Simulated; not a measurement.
# Thickness series of a Mg/MoS2/ZrN junction

Aim: the conductance of Mg/MoS2/ZrN junctions as the barrier thickens. The lower electrode is Mg hcp(0001), the upper one ZrN rock salt(111); the barrier is MoS2 3R layers (two layers in the relaxed core). In the first transport cell, after relaxation, the nearest pair of electrode and barrier is Mg–S at 2.58 Å, along the normal, at the lower face and N–S at 3.24 Å, at a slant, too long for a bond, at the upper one. A gap without bonds adds to the barrier. All share a net of side 3.17 Å, which strains the lower electrode by -0.6 %, the upper one by -2.5 % and the barrier by +0.0 %, against typed lattice constants near PBE's. The first steps treat the bulk electrodes alone.

Calculated with an electronic-structure code; PBE+D3(BJ) DFT, plane waves, PAW files, in the first sound run; inputs show where later runs differ.

### Step 1. The structure

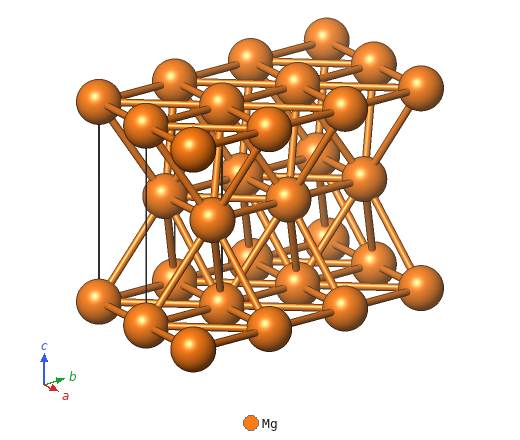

The starting structure, seen slightly off an axis (magnesium orange). 2×3×1 cells are drawn. Some periodic images of atoms are drawn too.

As a file:

```cif
data_structure
_symmetry_space_group_name_H-M 'P6_3/mmc'
_symmetry_Int_Tables_number 194
_cell_length_a 3.1700
_cell_length_b 3.1700
_cell_length_c 5.2128
_cell_angle_alpha 90.000
_cell_angle_beta 90.000
_cell_angle_gamma 120.000
_cell_volume 45.36
loop_
_atom_site_label
_atom_site_type_symbol
_atom_site_symmetry_multiplicity
_atom_site_Wyckoff_symbol
_atom_site_fract_x
_atom_site_fract_y
_atom_site_fract_z
_atom_site_occupancy
Mg1 Mg 2 d 0.33333 0.66667 0.75000 1
```

### Step 2. Layer spacing of the electrode, 2 atoms, electrode Mg hcp(0001)

The electrode is held to the junction's net and relaxed along the normal; its spacing is used for the ideal lead layers.

The input, input.yaml:

```yaml
crystal:
  lattice:
    - [3.17, 0.0, 0.0]
    - [-1.585, 2.74530053, 0.0]
    - [0.0, 0.0, 5.2127774295]
  atoms:
    - { symbol: Mg, position: [0.0, 0.0, 0.0] }
    - { symbol: Mg, position: [0.3333333333, 0.6666666667, 0.5] }
kpoints:
  mp_grid: { grid: [12, 12, 6] }
scf:
  occupations: { method: fermi_dirac, width: 0.1 }
  max_iter: 150
hamiltonian:
  xc: pbe
  dispersion: d3bj
relax:
  f_tol: 0.01
  max_steps: 40
  cell: { fix: [a, b, angles] }
```

Launch:

```
$ dft run input.yaml --threads 4 --pin off --max-ram 10240MiB --backend cpu --events-out ev --progress --plain --runs-dir out
```

Numbers of over 12 decimals in the logs are rounded to 6 here.

Log:

```text
Engine: dft, aarch64-unknown-linux-gnu
Pseudopotentials: kind: paw
Pseudopotential: Mg, paw, valence charge 10, recommended cutoff 420 eV (normal), Mg.paw
Functional definition: PBE
  parameter kappa = 0.804
  parameter beta = 0.066725
  exchange = pbe_x(kappa = kappa, mu = beta*pi^2/3)
  correlation = pbe_c(beta = beta)
Crystal: 2 atoms, lattice volume = 45.365 Å³
Basis set: ecut = 420 eV, 893 PW (Γ), exchange–correlation on 48×48×72 points (8 copies of the dense FFT grid, shifted against one another)
Bands: 14, of which v1, the nominal top of the filled ones, is band 10 counted from 1 (9 counted from 0)
Symmetry: 24 space group operations
Space group: P63/mmc (ITA 194), of the structure as read, at distance tolerance 3.6e-5 Å
k-points: 76 of 864
Non-local potential: Mg, projectors of the file, l = 0: 3, l = 1: 2, l = 2: 1
PAW form: soft (Blöchl's): semilocal exchange-correlation on the pseudo side does not see the compensation charge
PAW one-centre angular grid: Mg, 110 points (default); XC on 64 Gauss nodes
Initial density: superposition of atomic densities (neutral atoms: chi_scale 0, normalization atom), corrected by the library's trained network
Initial wavefunctions: pseudopotential atomic-orbital guess
Functional: x = pbe(κ = 0.804, μ = 0.219515), c = pbe(β = 0.066725)
SCF iter   1: F=—  HF=-3848.193283 eV  |F-HF|=—  |Δ(HF+E_count)|=         —  Δρ=8.14e-4  dr2=3.40e-4  ethr=1.77e-3  ⟨swp⟩=5.0  Hψ=5335  notcnv=0
preconditioner: auto → none  [metal: Δε(μ)=0.214 eV  Ē_g=6.965 eV  σ=0.100 eV  W_gap=0.41  n_scr=8 (ndim 8)  ℏωp=11.0 eV  f_vac=0.000  D(μ)=0.83/eV (n_scr^D=2)  sad-step TF]
SCF iter   2: F=—  HF=-3848.192917 eV  |F-HF|=—  |Δ(HF+E_count)|=   3.67e-4  Δρ=5.19e-4  dr2=1.37e-4  ethr=1.70e-6  ⟨swp⟩=2.0  Hψ=2243  notcnv=0
SCF iter   3: F=—  HF=-3848.192931 eV  |F-HF|=—  |Δ(HF+E_count)|=   1.47e-5  Δρ=2.37e-4  dr2=1.37e-5  ethr=6.86e-7  ⟨swp⟩=2.0  Hψ=1833  notcnv=0
SCF iter   4: F=—  HF=-3848.192948 eV  |F-HF|=—  |Δ(HF+E_count)|=   1.65e-5  Δρ=9.55e-5  dr2=2.08e-6  ethr=6.83e-8  ⟨swp⟩=2.6  Hψ=1968  notcnv=0
iter 5 did not close the SCF: its close was put off for the readings that it lacked (scf_convergence_deferred on its scf_iter line)
SCF iter   5: F=-3848.192946 eV  HF=-3848.192946 eV  |F-HF|=7.12e-9  |Δ(HF+E_count)|=   1.73e-6  Δρ=5.31e-6  dr2=5.97e-9  ethr=1.04e-8  ⟨swp⟩=2.0  Hψ=1703  notcnv=0
SCF iter   6: F=-3848.192946 eV  HF=-3848.192946 eV  |F-HF|=6.62e-10  |Δ(HF+E_count)|=   7.60e-9  Δρ=1.77e-6  dr2=6.54e-10  ethr=2.99e-11  ⟨swp⟩=2.0  Hψ=3772  notcnv=0
SCF 1 converged in 6 iterations: F = -3848.192946 eV  dr2 = 6.54e-10
  greatest PAW one-centre occupation: 1.000 electrons in one spin orbital (limit 2), on the Mg atom at site 1 (counted from 0), in its partial waves of l = 0
relax step   1: F+E_penalty+E_count = -3848.19294607 eV  Δ(F+E_penalty+E_count) = +0.000e0 eV  max|allowed force component| = 1.388e-17 eV/Å  Δτ_max = 0.0000 Å  P = -1.553 GPa  Ω = 45.365 Å³  fix = [a, b, alpha, beta, gamma]  reactions: a -1.064, b -1.064 GPa  (6 SCF iters, dr2 threshold 1.00e-7 eV, accepted)
Crystal: 2 atoms, lattice volume = 44.288 Å³
Basis set: ecut = 420 eV, 857 PW (Γ), exchange–correlation on 48×48×72 points (8 copies of the dense FFT grid, shifted against one another)
Initial density: handed on by an earlier stage of this run
Initial wavefunctions: those handed on with the density
iter 1 solved again at ethr=4.08e-7 eV; its pass at ethr=3.10e-3 eV (dr2=8.15e-5 eV) is discarded
SCF iter   1: F=—  HF=-3848.203644 eV  |F-HF|=—  |Δ(HF+E_count)|=         —  Δρ=3.74e-4  dr2=8.25e-5  ethr=4.08e-7  ⟨swp⟩=2.0  Hψ=8364  notcnv=0
preconditioner: auto → none  [metal: Δε(μ)=0.067 eV  Ē_g=7.054 eV  σ=0.100 eV  W_gap=0.16  n_scr=8 (ndim 8)  ℏωp=11.2 eV  f_vac=0.000  D(μ)=0.79/eV (n_scr^D=2)]
SCF iter   2: F=—  HF=-3848.203579 eV  |F-HF|=—  |Δ(HF+E_count)|=   6.44e-5  Δρ=1.72e-4  dr2=1.66e-5  ethr=4.08e-7  ⟨swp⟩=1.0  Hψ=1064  notcnv=0
SCF iter   3: F=-3848.203564 eV  HF=-3848.203564 eV  |F-HF|=1.50e-8  |Δ(HF+E_count)|=   1.55e-5  Δρ=7.58e-6  dr2=1.98e-8  ethr=1.00e-9  ⟨swp⟩=3.9  Hψ=4178  notcnv=0
SCF 2 converged in 3 iterations: F = -3848.203564 eV  dr2 = 1.98e-8
relax step   2: F+E_penalty+E_count = -3848.20356364 eV  Δ(F+E_penalty+E_count) = -1.062e-2 eV  max|allowed force component| = 2.313e-18 eV/Å  Δτ_max = 0.0000 Å  P = -0.716 GPa  Ω = 44.288 Å³  energy of the carried Pulay correction = +2.212e-5 eV  fix = [a, b, alpha, beta, gamma]  reactions: a -0.768, b -0.768 GPa  (3 SCF iters, dr2 threshold 2.00e-7 eV, accepted)
Crystal: 2 atoms, lattice volume = 43.946 Å³
iter 1 solved again at ethr=4.76e-8 eV; its pass at ethr=3.10e-3 eV (dr2=9.51e-6 eV) is discarded
SCF iter   1: F=—  HF=-3848.204232 eV  |F-HF|=—  |Δ(HF+E_count)|=         —  Δρ=1.26e-4  dr2=9.18e-6  ethr=4.76e-8  ⟨swp⟩=3.1  Hψ=7946  notcnv=0
preconditioner: auto → none  [metal: Δε(μ)=0.064 eV  Ē_g=7.086 eV  σ=0.100 eV  W_gap=0.16  n_scr=8 (ndim 8)  ℏωp=11.2 eV  f_vac=0.000  D(μ)=0.77/eV (n_scr^D=2)]
SCF iter   2: F=—  HF=-3848.204209 eV  |F-HF|=—  |Δ(HF+E_count)|=   2.23e-5  Δρ=5.88e-5  dr2=1.90e-6  ethr=4.59e-8  ⟨swp⟩=1.0  Hψ=1064  notcnv=0
SCF iter   3: F=-3848.204207 eV  HF=-3848.204207 eV  |F-HF|=1.53e-9  |Δ(HF+E_count)|=   1.91e-6  Δρ=2.87e-6  dr2=2.69e-9  ethr=1.00e-9  ⟨swp⟩=3.4  Hψ=4123  notcnv=0
SCF 3 converged in 3 iterations: F = -3848.204207 eV  dr2 = 2.69e-9
relax step   3: F+E_penalty+E_count = -3848.20420745 eV  Δ(F+E_penalty+E_count) = -6.438e-4 eV  max|allowed force component| = 9.252e-18 eV/Å  Δτ_max = 0.0000 Å  P = -0.418 GPa  Ω = 43.946 Å³  energy of the carried Pulay correction = +2.926e-5 eV  fix = [a, b, alpha, beta, gamma]  reactions: a -0.635, b -0.635 GPa  (3 SCF iters, dr2 threshold 2.00e-7 eV, accepted)
Initial wavefunctions: pseudopotential atomic-orbital guess (no wavefunctions were taken with the density)
iter 1 solved again at ethr=2.90e-8 eV; its pass at ethr=3.10e-3 eV (dr2=5.80e-6 eV) is discarded
SCF iter   1: F=—  HF=-3848.204191 eV  |F-HF|=—  |Δ(HF+E_count)|=         —  Δρ=1.30e-5  dr2=1.31e-8  ethr=2.90e-8  ⟨swp⟩=3.4  Hψ=8306  notcnv=0
SCF iter   2: F=—  HF=-3848.204174 eV  |F-HF|=—  |Δ(HF+E_count)|=   1.73e-5  Δρ=6.26e-6  dr2=2.79e-9  ethr=6.57e-11  ⟨swp⟩=2.0  Hψ=1856  notcnv=0
SCF iter   3: F=—  HF=-3848.204174 eV  |F-HF|=—  |Δ(HF+E_count)|=   8.64e-9  Δρ=7.34e-7  dr2=4.80e-11  ethr=1.39e-11  ⟨swp⟩=2.0  Hψ=1829  notcnv=0
SCF iter   4: F=-3848.204174 eV  HF=-3848.204174 eV  |F-HF|=9.09e-13  |Δ(HF+E_count)|=  1.84e-10  Δρ=9.71e-8  dr2=8.73e-13  ethr=1.00e-12  ⟨swp⟩=5.2  Hψ=3897  notcnv=0
SCF 4 converged in 4 iterations: F = -3848.204174 eV  dr2 = 8.73e-13
relax step   4: F+E_penalty+E_count = -3848.20417412 eV  Δ(F+E_penalty+E_count) = +3.333e-5 eV  max|allowed force component| = 1.619e-17 eV/Å  Δτ_max = 0.0000 Å  P = -0.417 GPa  Ω = 43.946 Å³  fix = [a, b, alpha, beta, gamma]  reactions: a -0.634, b -0.634 GPa  stress off target by 1.61e-2 GPa on what of the cell is left free  SCF on the basis re-selected at this cell (its energy is not comparable with the rows above)  (4 SCF iters)
basis re-selected at this cell: Δ(F+E_penalty+E_count) = +3.333e-5 eV, ΔP = +0.001 GPa vs the last step (what re-selecting the basis moved, of the pressure what is left beyond the Pulay correction that the steps carried, after the strain that the cell walked since its last selection, with what the two solves' SCF thresholds leave and, on support functions, any second-order correction that the steps lacked; it is no m [...]
SCF converged after 4 iterations
Free energy (F): -3848.204174 eV
Harris-Foulkes:  -3848.204174 eV  (|F-HF|=9.09e-13)
Internal energy: -3848.178962 eV  (E = F + TS)
E sigma→0 (E₀):  -3848.191568 eV
Entropy (-TS):   -0.025212 eV (-12.606 meV/atom)
Fermi energy:    5.981152 eV
--- Per-component energies (eV) ---
  E_band       = -706.836255
  E_kinetic    = 150.259205
  E_local      = -3206.403547  (includes V_loc(G=0)·N_el)
  E_nonlocal   = 191.373407
  E_hartree    = 1143.865838
  E_xc         = -57.188217
  E_vxc        = -73.790738  (∫ρ·V_xc dr)
  E_paw        = -584.802264  (= ΣΔE_a)
  E_vpaw       = -56.006207  (= ΣTr[D̂ρ^β])
  E_aug_tail   = -0.000006  (compensation charges beyond the density's cutoff)
  E_ewald      = -1484.690910
  E_disp       = -0.592470  (pairwise vdW)
  E_smearing   = -0.025212  (= −TS)
  E_closure    = 0.000000  (closes the sum)
  Σ components = -3848.204174   (vs F -3848.204174, Δ=0.00e0)
--- Forces (eV/Å), atoms counted from 1 ---
  atom   1  Mg     0.00000000    -0.00000000     0.00000000
  atom   2  Mg    -0.00000000     0.00000000     0.00000000
  max |Σ_I F_I| component: 4.63e-18 eV/Å
--- Stress (GPa, compression-positive) ---
       -0.634224      -0.000000       0.000000
        0.000000      -0.634224       0.000000
        0.000000       0.000000       0.016135
  P = ⅓ Tr σ = -0.4174 GPa (-4.174 kbar)
--- Relaxed structure (3 steps of the walk, 3 accepted, 1 SCFs on fresh bases) ---
  F+E_penalty+E_count = -3848.20417412 eV   max|allowed force component| = 1.619e-17 eV/Å   (the final SCF, on the basis selected at the relaxed cell)
  cell:  # Å, volume = 43.9461 Å³
    - [3.170000, 0, 0.0]
    - [-1.585000, 2.745301, 0.0]
    - [0.0, 0.0, 5.049768]
  atoms:
    - { symbol: Mg, position: [9.251858539620026e-18, -5.0885221963063406e-17, 0.0] }
    - { symbol: Mg, position: [0.333333, 0.666667, 0.5] }
```

Wall time 2.2 s (4 threads of Arm Neoverse V2, shared host); peak memory 0.33 GiB; 6.3 s of CPU time.

Relaxation path:

```csv
step,energy less that of the first step (eV),largest force component (eV/Å),pressure (GPa),volume (Å³)
1,0.0000,0.0000,-1.55,45.36
2,-0.0106,0.0000,-0.72,44.29
3,-0.0113,0.0000,-0.42,43.95
4*,-0.0112,0.0000,-0.42,43.95
```

Relaxation steps marked * repeat the geometry before them on a plane-wave basis chosen anew for their cell, so energy and pressure can jump there.

Forces are held to the 24 operations that the run works with; a distortion that breaks them can't arise in this run.

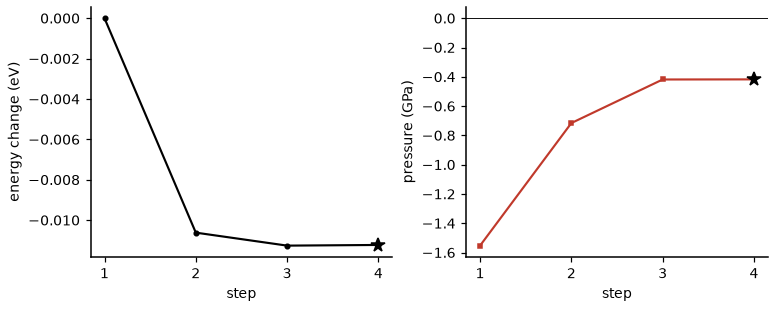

Energy and pressure along the relaxation. Stars mark steps on a basis chosen anew.

```csv
"conventional cell, symmetrised",before,after,change
a (Å),3.170,3.170,+0.0 %
b (Å),3.170,3.170,+0.0 %
c (Å),5.213,5.050,-3.1 %
volume (Å³/atom),22.68,21.97,-3.1 %
```

The relaxed structure:

```xyz
2
Lattice="3.1700 0.0000 0.0000 -1.5850 2.7453 0.0000 0.0000 0.0000 5.0498" Properties=species:S:1:pos:R:3 pbc="T T T"
Mg    0.0000    0.0000    0.0000
Mg    0.0000    1.8302    2.5249
```

This step gave:

```yaml
free_energy: -3848.2042 eV
fermi_energy: 5.981 eV
pressure: -0.4174 GPa
```

(Part 1 of 7 ends here.)

[Logs are printed without paths, hosts, clocks, repeated set-up lines and the standing remarks that a program may print on its own settings, such as how far it seeks lower states.]

[Hosts, paths, dates, database ids (printed as entryN), source tags and the programs' standing remarks are cut or masked in the printed files.]
